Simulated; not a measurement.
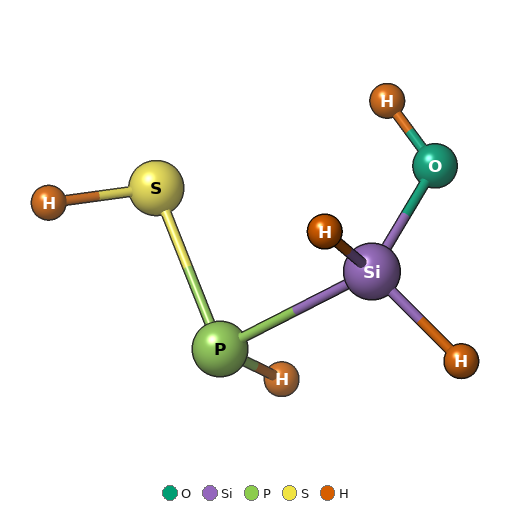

Starting geometry of the run.

The calculation was set up as follows.

```yaml
crystal:
  periodic: [false, false, false]
  atoms:
    - {symbol: O, position_ang: [-0.335956, 0.478955, -1.765706]}
    - {symbol: Si, position_ang: [0.886647, 0.379423, -0.669577]}
    - {symbol: P, position_ang: [0.420003, -0.933047, 1.105954]}
    - {symbol: S, position_ang: [-1.597765, -0.271183, 1.290313]}
    - {symbol: H, position_ang: [-1.170590, 0.819437, -1.435005]}
    - {symbol: H, position_ang: [1.207233, 1.710971, -0.088849]}
    - {symbol: H, position_ang: [2.052874, -0.174084, -1.398915]}
    - {symbol: H, position_ang: [0.137443, -2.103439, 0.353244]}
    - {symbol: H, position_ang: [-1.511289, 0.046766, 2.591342]}
basis:
  gaussian: {orbitals: "6-31G*"}
hamiltonian: {xc: {name: r2SCAN}, dispersion: rvv10}
md: {timestep: 0.5 fs, n_steps: 30, ensemble: nvt_langevin, temperature: 1500, initial_velocities: maxwell_boltzmann, friction: 0.01, seed: 737}
```

Command:

```sh
dft run in.yaml --threads 2 --pin off --events-out ev --progress --plain --max-ram 4352MiB
```

What the program printed (its end):

```
mean field -30123.28639166 eV, -1107.0103565965 hartree, gradient 1.4e-5 eV, S^2 0.000000; 1 other end points of the search recorded, 0 dependent functions left out
the calculation of the forces begins
reference -30123.28640170 eV, -1107.0103569657 hartree; 29, 29 occupied and 53, 53 virtual orbitals, 989 factors
md step    30: t =    15.00 fs  T =   735.7 K  F+E_penalty+E_count = -30123.28639166 eV  E_kin = 0.855857 eV  (28 SCF iters)
Total energy: -30123.28640170 eV, -1107.0103569657 hartree
Atom 0 at    -0.393643     0.561926    -1.843537 Å, force    -0.572729     0.103711     3.322726 eV/Å
Atom 1 at     0.996097     0.527742    -0.690182 Å, force    -4.125879    -1.847761    -1.094127 eV/Å
Atom 2 at     0.363251    -0.985262     1.081086 Å, force     1.878741     1.071591    -0.106085 eV/Å
Atom 3 at    -1.600022    -0.293251     1.253368 Å, force    -1.013389     0.361924    -0.149293 eV/Å
Atom 4 at    -1.297102     0.543980    -1.318617 Å, force     2.349395     0.228867    -1.372488 eV/Å
Atom 5 at     1.189568     1.594739     0.215524 Å, force     0.470676     1.771937     0.411695 eV/Å
Atom 6 at     1.903466     0.178657    -1.742588 Å, force     1.343540    -0.214629    -0.165335 eV/Å
Atom 7 at     0.136420    -1.938131     0.139082 Å, force    -0.510737    -1.448998    -0.802010 eV/Å
Atom 8 at    -1.669158    -0.151910     2.594717 Å, force     0.180382    -0.026642    -0.045084 eV/Å
Dipole moment:     0.131369     0.051975     0.285401 e Å
```

The calculation finished and met its thresholds.

The calculation behind this (9 atoms in its input) took 1.9 min on 2 threads of Intel Xeon at 2.6 GHz. The host was shared, so the time is rough. The program was a development build.
